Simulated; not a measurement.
**Geometry relaxation, with input and output: Si2H4O2F2 (part 2 of 2)**

The same run, continued: Si2H4O2F2; RKS PBE0-D4/def2-TZVP.

### Trajectory as extended XYZ, continued
```
10
Properties=species:S:1:pos:R:3:forces:R:3 step=7 energy=-25344.79916
Si    0.6080    1.2741   -0.3024   -0.0064   0.0105  -0.0153
O    -0.2019   -0.1069   -0.2670   -0.0080  -0.0072  -0.0052
Si   -1.4247   -1.0346   -0.8594    0.0056   0.0089   0.0014
F    -0.2994    2.4124    0.3097   -0.0069  -0.0059   0.0016
F     0.9263    1.7032   -1.7830    0.0054   0.0004   0.0030
O     2.0166    1.1746    0.4713    0.0037  -0.0026  -0.0069
H    -2.6193   -0.1923   -1.1126   -0.0020  -0.0033   0.0007
H    -0.9844   -1.6790   -2.1200    0.0002   0.0019  -0.0003
H    -1.7338   -2.0672    0.1568   -0.0016  -0.0003   0.0042
H     2.0562    0.7033    1.3033    0.0099  -0.0023   0.0167
10
Properties=species:S:1:pos:R:3:forces:R:3 step=8 energy=-25344.79930
Si    0.6111    1.2751   -0.3059    0.0077   0.0006   0.0078
O    -0.1997   -0.1054   -0.2880    0.0106   0.0047  -0.0018
Si   -1.4265   -1.0379   -0.8619   -0.0039   0.0202   0.0055
F    -0.2997    2.4043    0.3185   -0.0001  -0.0028  -0.0032
F     0.9359    1.7217   -1.7798   -0.0003  -0.0042   0.0076
O     2.0191    1.1674    0.4699   -0.0216  -0.0123   0.0013
H    -2.6236   -0.1991   -1.1150   -0.0006   0.0016  -0.0031
H    -0.9927   -1.6908   -2.1204   -0.0055  -0.0115   0.0072
H    -1.7325   -2.0569    0.1695    0.0079  -0.0071  -0.0117
H     2.0523    0.7090    1.3099    0.0059   0.0107  -0.0095
10
Properties=species:S:1:pos:R:3:forces:R:3 step=9 energy=-25344.79909 accepted=F
Si    0.6151    1.2771   -0.3087    0.0161  -0.0064   0.0209
O    -0.1976   -0.1022   -0.3097    0.0098   0.0108  -0.0064
Si   -1.4313   -1.0363   -0.8639    0.0226  -0.0479  -0.0081
F    -0.2993    2.3970    0.3280    0.0116  -0.0013  -0.0082
F     0.9465    1.7410   -1.7758   -0.0072  -0.0080   0.0169
O     2.0222    1.1596    0.4686   -0.0404  -0.0239   0.0262
H    -2.6293   -0.1997   -1.1202    0.0045   0.0001   0.0097
H    -1.0081   -1.7128   -2.1137   -0.0034   0.0208  -0.0094
H    -1.7242   -2.0542    0.1733   -0.0134   0.0275   0.0070
H     2.0497    0.7183    1.3188   -0.0003   0.0284  -0.0486
10
Properties=species:S:1:pos:R:3:forces:R:3 step=10 energy=-25344.79949
Si    0.6124    1.2727   -0.3061   -0.0035   0.0063  -0.0090
O    -0.1956   -0.1091   -0.2935   -0.0018  -0.0064  -0.0011
Si   -1.4277   -1.0372   -0.8630    0.0022   0.0042   0.0022
F    -0.3018    2.3986    0.3194   -0.0006  -0.0019  -0.0002
F     0.9391    1.7222   -1.7785   -0.0017   0.0007  -0.0006
O     2.0198    1.1660    0.4691    0.0030  -0.0061   0.0105
H    -2.6229   -0.1945   -1.1122   -0.0003   0.0007  -0.0001
H    -1.0016   -1.6944   -2.1218   -0.0025  -0.0015   0.0013
H    -1.7311   -2.0581    0.1671    0.0008  -0.0007  -0.0027
H     2.0532    0.7213    1.3162    0.0043   0.0046  -0.0004
10
Properties=species:S:1:pos:R:3:forces:R:3 step=11 energy=-25344.79962
Si    0.6148    1.2679   -0.3079    0.0020   0.0014   0.0044
O    -0.1879   -0.1171   -0.3018    0.0027  -0.0011   0.0001
Si   -1.4287   -1.0373   -0.8647   -0.0027  -0.0019  -0.0009
F    -0.3052    2.3875    0.3207   -0.0010  -0.0006  -0.0002
F     0.9417    1.7231   -1.7783    0.0026  -0.0002   0.0005
O     2.0216    1.1645    0.4691   -0.0017   0.0021  -0.0064
H    -2.6204   -0.1876   -1.1067    0.0002   0.0004   0.0007
H    -1.0138   -1.6965   -2.1261   -0.0013  -0.0004  -0.0005
H    -1.7321   -2.0579    0.1657   -0.0002   0.0002  -0.0004
H     2.0536    0.7408    1.3268   -0.0006   0.0000   0.0028
10
Properties=species:S:1:pos:R:3:forces:R:3 step=12 energy=-25344.79966
Si    0.6193    1.2611   -0.3110   -0.0047  -0.0003   0.0054
O    -0.1756   -0.1285   -0.3206    0.0040   0.0035  -0.0007
Si   -1.4306   -1.0385   -0.8680   -0.0029  -0.0034  -0.0040
F    -0.3102    2.3693    0.3249    0.0010  -0.0039  -0.0021
F     0.9497    1.7295   -1.7764    0.0012  -0.0019   0.0003
O     2.0248    1.1607    0.4685    0.0055  -0.0181   0.0458
H    -2.6175   -0.1784   -1.0982    0.0021  -0.0015   0.0015
H    -1.0360   -1.7038   -2.1328    0.0001   0.0040   0.0019
H    -1.7319   -2.0558    0.1665   -0.0009   0.0017   0.0012
H     2.0516    0.7720    1.3438   -0.0054   0.0199  -0.0494
10
Properties=species:S:1:pos:R:3:forces:R:3 step=13 energy=-25344.79967
Si    0.6183    1.2609   -0.3104    0.0118  -0.0047  -0.0040
O    -0.1726   -0.1309   -0.3194    0.0051   0.0010   0.0016
Si   -1.4298   -1.0377   -0.8674   -0.0061  -0.0069  -0.0029
F    -0.3165    2.3674    0.3201    0.0046   0.0012   0.0033
F     0.9507    1.7276   -1.7762   -0.0013  -0.0018   0.0089
O     2.0230    1.1649    0.4712   -0.0024   0.0012   0.0120
H    -2.6150   -0.1750   -1.0960    0.0009  -0.0007   0.0010
H    -1.0369   -1.7020   -2.1332    0.0002   0.0027   0.0005
H    -1.7325   -2.0554    0.1661   -0.0011   0.0010   0.0009
H     2.0549    0.7679    1.3419   -0.0118   0.0071  -0.0211
10
Properties=species:S:1:pos:R:3:forces:R:3 step=14 energy=-25344.79973
Si    0.6194    1.2610   -0.3117    0.0028  -0.0012  -0.0012
O    -0.1693   -0.1321   -0.3217    0.0007   0.0006   0.0018
Si   -1.4291   -1.0377   -0.8667    0.0006  -0.0010   0.0000
F    -0.3175    2.3667    0.3172   -0.0005   0.0001   0.0000
F     0.9536    1.7278   -1.7768    0.0007   0.0014  -0.0004
O     2.0222    1.1684    0.4738   -0.0054  -0.0006  -0.0021
H    -2.6145   -0.1742   -1.0912    0.0009   0.0009   0.0008
H    -1.0397   -1.7005   -2.1343   -0.0005   0.0002   0.0000
H    -1.7301   -2.0558    0.1669    0.0005   0.0003   0.0000
H     2.0488    0.7640    1.3410    0.0001  -0.0007   0.0011
10
Properties=species:S:1:pos:R:3:forces:R:3 step=15 energy=-25344.79975
Si    0.6199    1.2609   -0.3130   -0.0022   0.0003   0.0043
O    -0.1669   -0.1334   -0.3235    0.0031   0.0008  -0.0008
Si   -1.4286   -1.0375   -0.8662   -0.0016   0.0001   0.0004
F    -0.3201    2.3656    0.3133    0.0010  -0.0005  -0.0024
F     0.9569    1.7277   -1.7774    0.0006   0.0002   0.0007
O     2.0205    1.1702    0.4765    0.0001  -0.0004  -0.0010
H    -2.6137   -0.1726   -1.0862   -0.0003  -0.0003   0.0003
H    -1.0432   -1.6989   -2.1358    0.0000  -0.0001  -0.0003
H    -1.7273   -2.0567    0.1670    0.0002  -0.0002  -0.0002
H     2.0463    0.7621    1.3419   -0.0010   0.0002  -0.0010
10
Properties=species:S:1:pos:R:3:forces:R:3 step=16 energy=-25344.79976
Si    0.6225    1.2599   -0.3169   -0.0093   0.0049   0.0094
O    -0.1567   -0.1389   -0.3321   -0.0028   0.0028  -0.0051
Si   -1.4277   -1.0363   -0.8649    0.0006  -0.0097  -0.0018
F    -0.3289    2.3607    0.2994    0.0042  -0.0041  -0.0054
F     0.9700    1.7275   -1.7785    0.0001  -0.0014   0.0007
O     2.0160    1.1766    0.4855    0.0060  -0.0023   0.0043
H    -2.6131   -0.1674   -1.0678    0.0035   0.0004   0.0014
H    -1.0583   -1.6939   -2.1411   -0.0003   0.0043  -0.0009
H    -1.7175   -2.0604    0.1660   -0.0010   0.0027   0.0026
H     2.0374    0.7597    1.3470   -0.0009   0.0023  -0.0051
10
Properties=species:S:1:pos:R:3:forces:R:3 step=17 energy=-25344.79974 accepted=F
Si    0.6251    1.2573   -0.3206   -0.0125   0.0028   0.0071
O    -0.1462   -0.1460   -0.3424   -0.0028   0.0033  -0.0054
Si   -1.4264   -1.0374   -0.8643   -0.0036   0.0166  -0.0032
F    -0.3375    2.3535    0.2869    0.0075  -0.0094  -0.0059
F     0.9827    1.7267   -1.7792   -0.0005  -0.0018   0.0005
O     2.0123    1.1815    0.4933    0.0041  -0.0056   0.0130
H    -2.6105   -0.1622   -1.0488    0.0040  -0.0032   0.0007
H    -1.0748   -1.6868   -2.1502   -0.0005  -0.0035   0.0130
H    -1.7097   -2.0625    0.1676    0.0049  -0.0050  -0.0075
H     2.0288    0.7634    1.3545   -0.0006   0.0057  -0.0124
10
Properties=species:S:1:pos:R:3:forces:R:3 step=18 energy=-25344.79978
Si    0.6235    1.2586   -0.3184   -0.0057   0.0003   0.0035
O    -0.1527   -0.1418   -0.3366   -0.0005   0.0034  -0.0022
Si   -1.4276   -1.0368   -0.8648    0.0052   0.0032   0.0011
F    -0.3322    2.3579    0.2938    0.0026  -0.0036  -0.0026
F     0.9756    1.7264   -1.7788    0.0003  -0.0002  -0.0010
O     2.0145    1.1783    0.4888    0.0011  -0.0017   0.0030
H    -2.6119   -0.1644   -1.0587   -0.0001  -0.0035  -0.0002
H    -1.0654   -1.6907   -2.1451   -0.0021   0.0010   0.0012
H    -1.7132   -2.0622    0.1660   -0.0014   0.0002  -0.0009
H     2.0331    0.7622    1.3507    0.0007   0.0010  -0.0020
10
Properties=species:S:1:pos:R:3:forces:R:3 step=19 energy=-25344.79978
Si    0.6240    1.2585   -0.3187   -0.0014   0.0015   0.0025
O    -0.1519   -0.1420   -0.3373   -0.0029  -0.0001  -0.0027
Si   -1.4272   -1.0368   -0.8646   -0.0011   0.0028   0.0007
F    -0.3327    2.3578    0.2920    0.0023  -0.0027  -0.0019
F     0.9774    1.7258   -1.7790    0.0001  -0.0005   0.0004
O     2.0143    1.1787    0.4898   -0.0008  -0.0006   0.0008
H    -2.6124   -0.1652   -1.0563    0.0004   0.0001   0.0002
H    -1.0676   -1.6892   -2.1463    0.0011  -0.0002   0.0015
H    -1.7124   -2.0629    0.1656    0.0019  -0.0008  -0.0006
H     2.0323    0.7628    1.3517    0.0003   0.0005  -0.0010
```

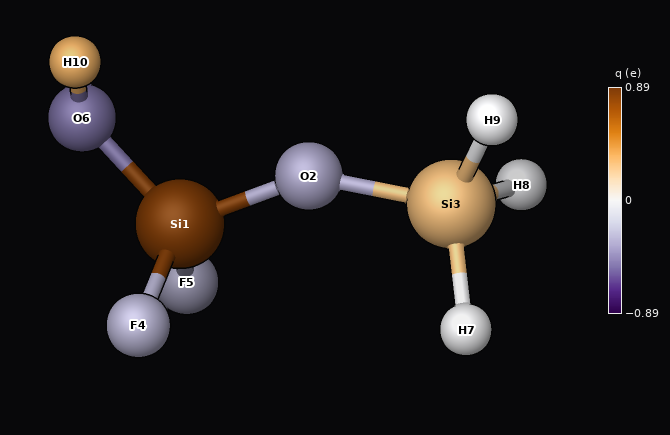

*Mulliken charges, as the colour of each atom (ball-and-stick view, seen at a tilt; atoms are numbered from 1 in the order of the input; Mulliken charges depend strongly on the basis).*

By element: Si +0.29 to +0.85, O −0.49 to −0.33, F −0.29 and H −0.03 to +0.34 e.

The run was set up as follows.

### The input
```yaml
crystal:
  periodic: [false, false, false]
  atoms:
    - {symbol: Si, position_ang: [0.598123, 1.241825, -0.281953]}
    - {symbol: O, position_ang: [-0.179722, -0.173150, -0.128543]}
    - {symbol: Si, position_ang: [-1.414343, -1.012146, -0.856916]}
    - {symbol: F, position_ang: [-0.348524, 2.379820, 0.261685]}
    - {symbol: F, position_ang: [0.841398, 1.554027, -1.804835]}
    - {symbol: O, position_ang: [2.016809, 1.226953, 0.462146]}
    - {symbol: H, position_ang: [-2.564168, -0.106515, -1.087344]}
    - {symbol: H, position_ang: [-0.933376, -1.573974, -2.139851]}
    - {symbol: H, position_ang: [-1.782920, -2.098191, 0.080222]}
    - {symbol: H, position_ang: [2.110439, 0.748855, 1.292098]}
basis:
  gaussian: {orbitals: def2-TZVP}
hamiltonian: {xc: pbe0, dispersion: d4}
relax: {f_tol: 0.005, max_steps: 200}
```

Launch command:
```bash
dft run in.yaml --threads 4 --pin off --events-out ev --progress --plain --max-ram 46080MiB --backend cuda --devices 0, --max-vram 37GiB
```

### Summary

- outcome: converged
- total energy: −25344.7998 eV
- mean-field energy: −25344.6030 eV
- dispersion energy: −0.1968 eV
- SCF solution under orbital rotations: stable
- largest force (length of the vector) at the end: 0.004 eV/Å
- dipole moment: 2.53 D
- hardware: 4 CPU threads and a GPU, shared host
- wall time: 51 s (CPU time 62 s)
- peak memory: 0.91 GiB

Hardware used: one NVIDIA H100 GPU, with 4 threads of AMD EPYC 7R13. The machine and GPU were shared, and the program was a development build.
